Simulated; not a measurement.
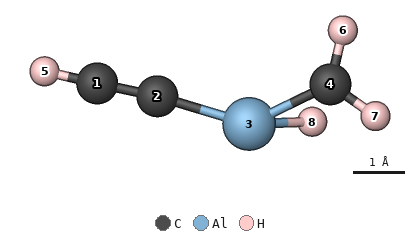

The starting structure (ball-and-stick view, seen at a tilt; atoms are numbered from 1 in the order of the input). Sticks mark near contacts. Bond lengths as drawn: Al–C 1.88 to 1.91 Å, Al–H 1.67 Å, C–C 1.22 Å and C–H 1.07 to 1.10 Å.

**Molecular dynamics of C₃H₄Al (part 1 of 5)**

System: C₃H₄Al, multiplicity 2.
Method: UKS r2SCANh/def2-SVP.

It belongs to a series of runs on one base structure; here: dynamics from the highest image of the converged band. Figures and captions count atoms from 1; the log counts them from 0 in places.

The input
```yaml
crystal:
  periodic: [false, false, false]
  atoms:
    - { symbol: C, position_ang: [2.708631, -0.177885, 0.78928] }
    - { symbol: C, position_ang: [1.569354, -0.276436, 0.355775] }
    - { symbol: Al, position_ang: [-0.155846, -0.548455, -0.406512] }
    - { symbol: C, position_ang: [-1.662063, 0.542008, -0.688681] }
    - { symbol: H, position_ang: [3.705061, -0.079301, 1.180241] }
    - { symbol: H, position_ang: [-1.983104, 1.406704, -0.087505] }
    - { symbol: H, position_ang: [-2.462671, 0.176656, -1.344013] }
    - { symbol: H, position_ang: [-1.627261, -1.100393, 0.145616] }
magnetization:
  spin_polarized: true
  initial_magnetization: 1
basis:
  gaussian: { orbitals: def2-SVP }
hamiltonian:
  xc: r2scanh
md:
  timestep: 0.5
  n_steps: 200
  ensemble: nve
  temperature: 100.0
  initial_velocities: maxwell_boltzmann
  seed: 6074
```

Machine: 2 threads of AMD EPYC (Zen 4), 16 GiB of memory available, shared host.

Run as:
```bash
dft run input.yaml --threads 2 --pin off --max-ram 3072MiB --backend cpu --events-out ev --progress --plain --runs-dir out
```

What the program printed
```
Engine: dft, x86_64-unknown-linux-gnu
Functional definition: r2SCANh
  parameter a = 0.1
  parameter k0 = 0.174
  parameter k1 = 0.065
  parameter a1 = 4.9479
  exchange = (1 - a)*r2scan_x(k0 = k0, k1 = k1, a1 = a1) + a*exact_x
  correlation = r2scan_c
885 factors; integrals over basis functions are off by at most 3.0e-4 eV
mean field evaluation 1: about -9750.3936 eV, gradient 4.2e1 eV
mean field evaluation 2: about -9733.4082 eV, gradient 5.9e1 eV
mean field evaluation 4: about -9760.3108 eV, gradient 8.5e0 eV
mean field evaluation 8: about -9760.7476 eV, gradient 1.6e-1 eV
mean field evaluation 16: about -9760.7580 eV, gradient 2.1e-3 eV
mean field -9760.75796786 eV, -358.7012392395 hartree, gradient 4.2e-5 eV, S^2 0.771948; 0 other end points of the search recorded, 0 dependent functions left out
the calculation of the forces begins
reference -9760.75798055 eV, -358.7012397059 hartree; 18, 17 occupied and 62, 63 virtual orbitals, 885 factors
md step     0: t =     0.00 fs  T =   100.0 K  F+E_penalty+E_count = -9760.75796786 eV  E_kin = 0.077556 eV  conserved = -9760.68041186 eV  (40 SCF iters)
these checks for a lower state are left out or cut short: starts, cluster_reference, orbital_swaps, neighbouring_geometries, increment
885 factors; integrals over basis functions are off by at most 3.0e-4 eV
mean field -9760.75651169 eV, -358.7011857261 hartree, gradient 1.8e-5 eV, S^2 0.771777; 0 other end points of the search recorded, 0 dependent functions left out
the calculation of the forces begins
reference -9760.75652438 eV, -358.7011861925 hartree; 18, 17 occupied and 62, 63 virtual orbitals, 885 factors
md step     1: t =     0.50 fs  T =    98.2 K  F+E_penalty+E_count = -9760.75651169 eV  E_kin = 0.076126 eV  conserved = -9760.68038527 eV  (35 SCF iters)
[... from here on the SCF iterations and repeated set-up lines of each step are left out, up to the last step ...]
md step     2: t =     1.00 fs  T =    92.9 K  F+E_penalty+E_count = -9760.75236273 eV  E_kin = 0.072047 eV  conserved = -9760.68031587 eV  (35 SCF iters)
md step     3: t =     1.50 fs  T =    85.6 K  F+E_penalty+E_count = -9760.74660846 eV  E_kin = 0.066381 eV  conserved = -9760.68022749 eV  (34 SCF iters)
md step     4: t =     2.00 fs  T =    78.0 K  F+E_penalty+E_count = -9760.74063577 eV  E_kin = 0.060487 eV  conserved = -9760.68014864 eV  (33 SCF iters)
md step     5: t =     2.50 fs  T =    71.7 K  F+E_penalty+E_count = -9760.73568689 eV  E_kin = 0.055584 eV  conserved = -9760.68010241 eV  (34 SCF iters)
md step     6: t =     3.00 fs  T =    67.6 K  F+E_penalty+E_count = -9760.73249323 eV  E_kin = 0.052393 eV  conserved = -9760.68010040 eV  (33 SCF iters)
md step     7: t =     3.50 fs  T =    65.7 K  F+E_penalty+E_count = -9760.73109376 eV  E_kin = 0.050955 eV  conserved = -9760.68013884 eV  (33 SCF iters)
md step     8: t =     4.00 fs  T =    65.4 K  F+E_penalty+E_count = -9760.73088741 eV  E_kin = 0.050686 eV  conserved = -9760.68020177 eV  (33 SCF iters)
md step     9: t =     4.50 fs  T =    65.3 K  F+E_penalty+E_count = -9760.73088731 eV  E_kin = 0.050622 eV  conserved = -9760.68026565 eV  (33 SCF iters)
md step    10: t =     5.00 fs  T =    64.2 K  F+E_penalty+E_count = -9760.73009308 eV  E_kin = 0.049786 eV  conserved = -9760.68030704 eV  (35 SCF iters)
md step    11: t =     5.50 fs  T =    61.3 K  F+E_penalty+E_count = -9760.72786101 eV  E_kin = 0.047551 eV  conserved = -9760.68030984 eV  (34 SCF iters)
md step    12: t =     6.00 fs  T =    56.6 K  F+E_penalty+E_count = -9760.72415428 eV  E_kin = 0.043883 eV  conserved = -9760.68027139 eV  (35 SCF iters)
md step    13: t =     6.50 fs  T =    50.8 K  F+E_penalty+E_count = -9760.71958136 eV  E_kin = 0.039377 eV  conserved = -9760.68020451 eV  (36 SCF iters)
md step    14: t =     7.00 fs  T =    45.2 K  F+E_penalty+E_count = -9760.71519138 eV  E_kin = 0.035057 eV  conserved = -9760.68013435 eV  (36 SCF iters)
md step    15: t =     7.50 fs  T =    41.2 K  F+E_penalty+E_count = -9760.71207938 eV  E_kin = 0.031990 eV  conserved = -9760.68008944 eV  (34 SCF iters)
md step    16: t =     8.00 fs  T =    39.8 K  F+E_penalty+E_count = -9760.71094356 eV  E_kin = 0.030854 eV  conserved = -9760.68008957 eV  (33 SCF iters)
md step    17: t =     8.50 fs  T =    40.8 K  F+E_penalty+E_count = -9760.71178106 eV  E_kin = 0.031645 eV  conserved = -9760.68013624 eV  (32 SCF iters)
md step    18: t =     9.00 fs  T =    43.4 K  F+E_penalty+E_count = -9760.71386630 eV  E_kin = 0.033655 eV  conserved = -9760.68021131 eV  (34 SCF iters)
md step    19: t =     9.50 fs  T =    46.1 K  F+E_penalty+E_count = -9760.71603170 eV  E_kin = 0.035747 eV  conserved = -9760.68028494 eV  (35 SCF iters)
md step    20: t =    10.00 fs  T =    47.5 K  F+E_penalty+E_count = -9760.71712932 eV  E_kin = 0.036801 eV  conserved = -9760.68032858 eV  (34 SCF iters)
md step    21: t =    10.50 fs  T =    46.6 K  F+E_penalty+E_count = -9760.71647482 eV  E_kin = 0.036149 eV  conserved = -9760.68032628 eV  (34 SCF iters)
md step    22: t =    11.00 fs  T =    43.6 K  F+E_penalty+E_count = -9760.71409842 eV  E_kin = 0.033819 eV  conserved = -9760.68027988 eV  (35 SCF iters)
md step    23: t =    11.50 fs  T =    39.3 K  F+E_penalty+E_count = -9760.71072064 eV  E_kin = 0.030514 eV  conserved = -9760.68020677 eV  (41 SCF iters)
md step    24: t =    12.00 fs  T =    35.3 K  F+E_penalty+E_count = -9760.70748213 eV  E_kin = 0.027349 eV  conserved = -9760.68013306 eV  (34 SCF iters)
md step    25: t =    12.50 fs  T =    32.8 K  F+E_penalty+E_count = -9760.70553572 eV  E_kin = 0.025451 eV  conserved = -9760.68008426 eV  (34 SCF iters)
md step    26: t =    13.00 fs  T =    33.0 K  F+E_penalty+E_count = -9760.70564588 eV  E_kin = 0.025569 eV  conserved = -9760.68007685 eV  (35 SCF iters)
md step    27: t =    13.50 fs  T =    35.9 K  F+E_penalty+E_count = -9760.70792953 eV  E_kin = 0.027817 eV  conserved = -9760.68011295 eV  (37 SCF iters)
md step    28: t =    14.00 fs  T =    40.8 K  F+E_penalty+E_count = -9760.71182185 eV  E_kin = 0.031642 eV  conserved = -9760.68017998 eV  (37 SCF iters)
md step    29: t =    14.50 fs  T =    46.4 K  F+E_penalty+E_count = -9760.71627416 eV  E_kin = 0.036019 eV  conserved = -9760.68025482 eV  (37 SCF iters)
md step    30: t =    15.00 fs  T =    51.3 K  F+E_penalty+E_count = -9760.72011550 eV  E_kin = 0.039804 eV  conserved = -9760.68031175 eV  (37 SCF iters)
md step    31: t =    15.50 fs  T =    54.3 K  F+E_penalty+E_count = -9760.72245778 eV  E_kin = 0.042127 eV  conserved = -9760.68033043 eV  (39 SCF iters)
md step    32: t =    16.00 fs  T =    55.1 K  F+E_penalty+E_count = -9760.72301544 eV  E_kin = 0.042713 eV  conserved = -9760.68030238 eV  (37 SCF iters)
md step    33: t =    16.50 fs  T =    54.2 K  F+E_penalty+E_count = -9760.72223670 eV  E_kin = 0.042003 eV  conserved = -9760.68023416 eV  (37 SCF iters)
md step    34: t =    17.00 fs  T =    52.9 K  F+E_penalty+E_count = -9760.72119761 eV  E_kin = 0.041052 eV  conserved = -9760.68014605 eV  (38 SCF iters)
md step    35: t =    17.50 fs  T =    53.1 K  F+E_penalty+E_count = -9760.72128196 eV  E_kin = 0.041216 eV  conserved = -9760.68006549 eV  (37 SCF iters)
md step    36: t =    18.00 fs  T =    56.4 K  F+E_penalty+E_count = -9760.72375061 eV  E_kin = 0.043733 eV  conserved = -9760.68001739 eV  (37 SCF iters)
md step    37: t =    18.50 fs  T =    63.6 K  F+E_penalty+E_count = -9760.72936029 eV  E_kin = 0.049348 eV  conserved = -9760.68001238 eV  (36 SCF iters)
md step    38: t =    19.00 fs  T =    75.0 K  F+E_penalty+E_count = -9760.73819882 eV  E_kin = 0.058157 eV  conserved = -9760.68004190 eV  (36 SCF iters)
md step    39: t =    19.50 fs  T =    89.9 K  F+E_penalty+E_count = -9760.74981774 eV  E_kin = 0.069737 eV  conserved = -9760.68008116 eV  (37 SCF iters)
md step    40: t =    20.00 fs  T =   107.7 K  F+E_penalty+E_count = -9760.76361538 eV  E_kin = 0.083516 eV  conserved = -9760.68009926 eV  (38 SCF iters)
md step    41: t =    20.50 fs  T =   128.0 K  F+E_penalty+E_count = -9760.77931455 eV  E_kin = 0.099243 eV  conserved = -9760.68007174 eV  (37 SCF iters)
md step    42: t =    21.00 fs  T =   151.3 K  F+E_penalty+E_count = -9760.79735018 eV  E_kin = 0.117362 eV  conserved = -9760.67998775 eV  (39 SCF iters)
md step    43: t =    21.50 fs  T =   179.5 K  F+E_penalty+E_count = -9760.81904567 eV  E_kin = 0.139194 eV  conserved = -9760.67985160 eV  (38 SCF iters)
md step    44: t =    22.00 fs  T =   215.2 K  F+E_penalty+E_count = -9760.84655290 eV  E_kin = 0.166874 eV  conserved = -9760.67967922 eV  (43 SCF iters)
md step    45: t =    22.50 fs  T =   261.9 K  F+E_penalty+E_count = -9760.88261563 eV  E_kin = 0.203125 eV  conserved = -9760.67949095 eV  (40 SCF iters)
md step    46: t =    23.00 fs  T =   323.6 K  F+E_penalty+E_count = -9760.93026291 eV  E_kin = 0.250956 eV  conserved = -9760.67930681 eV  (43 SCF iters)
md step    47: t =    23.50 fs  T =   404.1 K  F+E_penalty+E_count = -9760.99252355 eV  E_kin = 0.313380 eV  conserved = -9760.67914324 eV  (40 SCF iters)
md step    48: t =    24.00 fs  T =   507.0 K  F+E_penalty+E_count = -9761.07220547 eV  E_kin = 0.393189 eV  conserved = -9760.67901632 eV  (42 SCF iters)
md step    49: t =    24.50 fs  T =   635.3 K  F+E_penalty+E_count = -9761.17169577 eV  E_kin = 0.492744 eV  conserved = -9760.67895131 eV  (40 SCF iters)
md step    50: t =    25.00 fs  T =   791.2 K  F+E_penalty+E_count = -9761.29263776 eV  E_kin = 0.613640 eV  conserved = -9760.67899757 eV  (41 SCF iters)
md step    51: t =    25.50 fs  T =   974.8 K  F+E_penalty+E_count = -9761.43525955 eV  E_kin = 0.756012 eV  conserved = -9760.67924745 eV  (39 SCF iters)
md step    52: t =    26.00 fs  T =  1182.7 K  F+E_penalty+E_count = -9761.59708499 eV  E_kin = 0.917230 eV  conserved = -9760.67985456 eV  (41 SCF iters)
md step    53: t =    26.50 fs  T =  1405.1 K  F+E_penalty+E_count = -9761.77080035 eV  E_kin = 1.089764 eV  conserved = -9760.68103680 eV  (40 SCF iters)
md step    54: t =    27.00 fs  T =  1622.5 K  F+E_penalty+E_count = -9761.94132320 eV  E_kin = 1.258315 eV  conserved = -9760.68300870 eV  (39 SCF iters)
md step    55: t =    27.50 fs  T =  1801.9 K  F+E_penalty+E_count = -9762.08321555 eV  E_kin = 1.397470 eV  conserved = -9760.68574577 eV  (39 SCF iters)
md step    56: t =    28.00 fs  T =  1900.1 K  F+E_penalty+E_count = -9762.16210402 eV  E_kin = 1.473647 eV  conserved = -9760.68845719 eV  (39 SCF iters)
md step    57: t =    28.50 fs  T =  1880.2 K  F+E_penalty+E_count = -9762.14728455 eV  E_kin = 1.458208 eV  conserved = -9760.68907685 eV  (38 SCF iters)
md step    58: t =    29.00 fs  T =  1748.1 K  F+E_penalty+E_count = -9762.04095421 eV  E_kin = 1.355766 eV  conserved = -9760.68518793 eV  (41 SCF iters)
md step    59: t =    29.50 fs  T =  1585.8 K  F+E_penalty+E_count = -9761.90774844 eV  E_kin = 1.229901 eV  conserved = -9760.67784786 eV  (40 SCF iters)
md step    60: t =    30.00 fs  T =  1521.5 K  F+E_penalty+E_count = -9761.85371237 eV  E_kin = 1.179993 eV  conserved = -9760.67371925 eV  (39 SCF iters)
md step    61: t =    30.50 fs  T =  1622.6 K  F+E_penalty+E_count = -9761.93584527 eV  E_kin = 1.258386 eV  conserved = -9760.67745927 eV  (40 SCF iters)
md step    62: t =    31.00 fs  T =  1828.4 K  F+E_penalty+E_count = -9762.10259807 eV  E_kin = 1.418050 eV  conserved = -9760.68454785 eV  (40 SCF iters)
md step    63: t =    31.50 fs  T =  2015.4 K  F+E_penalty+E_count = -9762.25158405 eV  E_kin = 1.563087 eV  conserved = -9760.68849693 eV  (39 SCF iters)
md step    64: t =    32.00 fs  T =  2101.7 K  F+E_penalty+E_count = -9762.31823006 eV  E_kin = 1.630001 eV  conserved = -9760.68822889 eV  (41 SCF iters)
md step    65: t =    32.50 fs  T =  2077.8 K  F+E_penalty+E_count = -9762.29738777 eV  E_kin = 1.611434 eV  conserved = -9760.68595336 eV  (38 SCF iters)
md step    66: t =    33.00 fs  T =  1976.3 K  F+E_penalty+E_count = -9762.21629981 eV  E_kin = 1.532730 eV  conserved = -9760.68357004 eV  (38 SCF iters)
md step    67: t =    33.50 fs  T =  1838.0 K  F+E_penalty+E_count = -9762.10728160 eV  E_kin = 1.425471 eV  conserved = -9760.68181067 eV  (40 SCF iters)
md step    68: t =    34.00 fs  T =  1695.4 K  F+E_penalty+E_count = -9761.99563015 eV  E_kin = 1.314920 eV  conserved = -9760.68070970 eV  (42 SCF iters)
md step    69: t =    34.50 fs  T =  1570.3 K  F+E_penalty+E_count = -9761.89791630 eV  E_kin = 1.217835 eV  conserved = -9760.68008175 eV  (41 SCF iters)
md step    70: t =    35.00 fs  T =  1475.5 K  F+E_penalty+E_count = -9761.82409253 eV  E_kin = 1.144358 eV  conserved = -9760.67973466 eV  (42 SCF iters)
md step    71: t =    35.50 fs  T =  1419.0 K  F+E_penalty+E_count = -9761.78003943 eV  E_kin = 1.100504 eV  conserved = -9760.67953556 eV  (42 SCF iters)
md step    72: t =    36.00 fs  T =  1405.5 K  F+E_penalty+E_count = -9761.76942282 eV  E_kin = 1.090013 eV  conserved = -9760.67941028 eV  (41 SCF iters)
md step    73: t =    36.50 fs  T =  1438.2 K  F+E_penalty+E_count = -9761.79473322 eV  E_kin = 1.115396 eV  conserved = -9760.67933718 eV  (41 SCF iters)
md step    74: t =    37.00 fs  T =  1519.2 K  F+E_penalty+E_count = -9761.85756972 eV  E_kin = 1.178224 eV  conserved = -9760.67934575 eV  (41 SCF iters)
md step    75: t =    37.50 fs  T =  1648.7 K  F+E_penalty+E_count = -9761.95816815 eV  E_kin = 1.278638 eV  conserved = -9760.67953027 eV  (42 SCF iters)
md step    76: t =    38.00 fs  T =  1823.1 K  F+E_penalty+E_count = -9762.09399406 eV  E_kin = 1.413916 eV  conserved = -9760.68007777 eV  (41 SCF iters)
md step    77: t =    38.50 fs  T =  2031.7 K  F+E_penalty+E_count = -9762.25701937 eV  E_kin = 1.575709 eV  conserved = -9760.68131035 eV  (42 SCF iters)
md step    78: t =    39.00 fs  T =  2250.6 K  F+E_penalty+E_count = -9762.42921121 eV  E_kin = 1.745511 eV  conserved = -9760.68370056 eV  (39 SCF iters)
md step    79: t =    39.50 fs  T =  2435.2 K  F+E_penalty+E_count = -9762.57635243 eV  E_kin = 1.888630 eV  conserved = -9760.68772291 eV  (40 SCF iters)
md step    80: t =    40.00 fs  T =  2514.3 K  F+E_penalty+E_count = -9762.64315042 eV  E_kin = 1.949976 eV  conserved = -9760.69317437 eV  (39 SCF iters)
md step    81: t =    40.50 fs  T =  2402.1 K  F+E_penalty+E_count = -9762.56052383 eV  E_kin = 1.862960 eV  conserved = -9760.69756381 eV  (39 SCF iters)
md step    82: t =    41.00 fs  T =  2053.4 K  F+E_penalty+E_count = -9762.28738527 eV  E_kin = 1.592525 eV  conserved = -9760.69485986 eV  (40 SCF iters)
md step    83: t =    41.50 fs  T =  1565.9 K  F+E_penalty+E_count = -9761.89530744 eV  E_kin = 1.214418 eV  conserved = -9760.68088934 eV  (41 SCF iters)
md step    84: t =    42.00 fs  T =  1211.9 K  F+E_penalty+E_count = -9761.60671524 eV  E_kin = 0.939886 eV  conserved = -9760.66682954 eV  (41 SCF iters)
md step    85: t =    42.50 fs  T =  1227.3 K  F+E_penalty+E_count = -9761.62306162 eV  E_kin = 0.951846 eV  conserved = -9760.67121515 eV  (38 SCF iters)
md step    86: t =    43.00 fs  T =  1540.3 K  F+E_penalty+E_count = -9761.88236539 eV  E_kin = 1.194583 eV  conserved = -9760.68778278 eV  (40 SCF iters)
md step    87: t =    43.50 fs  T =  1859.1 K  F+E_penalty+E_count = -9762.13912936 eV  E_kin = 1.441864 eV  conserved = -9760.69726542 eV  (38 SCF iters)
md step    88: t =    44.00 fs  T =  1974.9 K  F+E_penalty+E_count = -9762.22764976 eV  E_kin = 1.531638 eV  conserved = -9760.69601145 eV  (39 SCF iters)
md step    89: t =    44.50 fs  T =  1865.6 K  F+E_penalty+E_count = -9762.13716653 eV  E_kin = 1.446868 eV  conserved = -9760.69029884 eV  (39 SCF iters)
md step    90: t =    45.00 fs  T =  1612.0 K  F+E_penalty+E_count = -9761.93504912 eV  E_kin = 1.250228 eV  conserved = -9760.68482073 eV  (40 SCF iters)
md step    91: t =    45.50 fs  T =  1308.4 K  F+E_penalty+E_count = -9761.69578890 eV  E_kin = 1.014732 eV  conserved = -9760.68105666 eV  (41 SCF iters)
md step    92: t =    46.00 fs  T =  1024.6 K  F+E_penalty+E_count = -9761.47365190 eV  E_kin = 0.794662 eV  conserved = -9760.67898941 eV  (42 SCF iters)
md step    93: t =    46.50 fs  T =   801.2 K  F+E_penalty+E_count = -9761.29954514 eV  E_kin = 0.621357 eV  conserved = -9760.67818854 eV  (42 SCF iters)
md step    94: t =    47.00 fs  T =   654.7 K  F+E_penalty+E_count = -9761.18589569 eV  E_kin = 0.507733 eV  conserved = -9760.67816257 eV  (41 SCF iters)
md step    95: t =    47.50 fs  T =   586.6 K  F+E_penalty+E_count = -9761.13339214 eV  E_kin = 0.454917 eV  conserved = -9760.67847555 eV  (41 SCF iters)
md step    96: t =    48.00 fs  T =   591.2 K  F+E_penalty+E_count = -9761.13731442 eV  E_kin = 0.458480 eV  conserved = -9760.67883417 eV  (41 SCF iters)
md step    97: t =    48.50 fs  T =   661.2 K  F+E_penalty+E_count = -9761.19193815 eV  E_kin = 0.512799 eV  conserved = -9760.67913874 eV  (42 SCF iters)
md step    98: t =    49.00 fs  T =   790.0 K  F+E_penalty+E_count = -9761.29213889 eV  E_kin = 0.612657 eV  conserved = -9760.67948182 eV  (41 SCF iters)
md step    99: t =    49.50 fs  T =   969.7 K  F+E_penalty+E_count = -9761.43214577 eV  E_kin = 0.752027 eV  conserved = -9760.68011858 eV  (41 SCF iters)
md step   100: t =    50.00 fs  T =  1186.8 K  F+E_penalty+E_count = -9761.60188761 eV  E_kin = 0.920448 eV  conserved = -9760.68143933 eV  (42 SCF iters)
md step   101: t =    50.50 fs  T =  1415.2 K  F+E_penalty+E_count = -9761.78150420 eV  E_kin = 1.097589 eV  conserved = -9760.68391491 eV  (40 SCF iters)
md step   102: t =    51.00 fs  T =  1608.4 K  F+E_penalty+E_count = -9761.93523697 eV  E_kin = 1.247373 eV  conserved = -9760.68786433 eV  (39 SCF iters)
md step   103: t =    51.50 fs  T =  1697.1 K  F+E_penalty+E_count = -9762.00887209 eV  E_kin = 1.316165 eV  conserved = -9760.69270714 eV  (39 SCF iters)
md step   104: t =    52.00 fs  T =  1607.3 K  F+E_penalty+E_count = -9761.94217206 eV  E_kin = 1.246579 eV  conserved = -9760.69559351 eV  (38 SCF iters)
md step   105: t =    52.50 fs  T =  1318.7 K  F+E_penalty+E_count = -9761.71401609 eV  E_kin = 1.022739 eV  conserved = -9760.69127676 eV  (41 SCF iters)
md step   106: t =    53.00 fs  T =   946.9 K  F+E_penalty+E_count = -9761.41284910 eV  E_kin = 0.734410 eV  conserved = -9760.67843903 eV  (39 SCF iters)
md step   107: t =    53.50 fs  T =   732.8 K  F+E_penalty+E_count = -9761.23723606 eV  E_kin = 0.568343 eV  conserved = -9760.66889341 eV  (40 SCF iters)
md step   108: t =    54.00 fs  T =   836.5 K  F+E_penalty+E_count = -9761.32385488 eV  E_kin = 0.648724 eV  conserved = -9760.67513087 eV  (40 SCF iters)
md step   109: t =    54.50 fs  T =  1155.3 K  F+E_penalty+E_count = -9761.58457162 eV  E_kin = 0.896029 eV  conserved = -9760.68854299 eV  (40 SCF iters)
md step   110: t =    55.00 fs  T =  1447.2 K  F+E_penalty+E_count = -9761.81722475 eV  E_kin = 1.122405 eV  conserved = -9760.69482006 eV  (42 SCF iters)
md step   111: t =    55.50 fs  T =  1564.2 K  F+E_penalty+E_count = -9761.90586856 eV  E_kin = 1.213133 eV  conserved = -9760.69273533 eV  (42 SCF iters)
md step   112: t =    56.00 fs  T =  1507.9 K  F+E_penalty+E_count = -9761.85708730 eV  E_kin = 1.169435 eV  conserved = -9760.68765189 eV  (41 SCF iters)
md step   113: t =    56.50 fs  T =  1351.9 K  F+E_penalty+E_count = -9761.73174364 eV  E_kin = 1.048466 eV  conserved = -9760.68327788 eV  (42 SCF iters)
```

Cost: the r2SCANh/def2-SVP dynamics run behind this (8 atoms in its input) took 7.9 min of wall time on 2 threads of AMD EPYC 9R14 (Zen 4). The machine was shared, and the program was a development build.
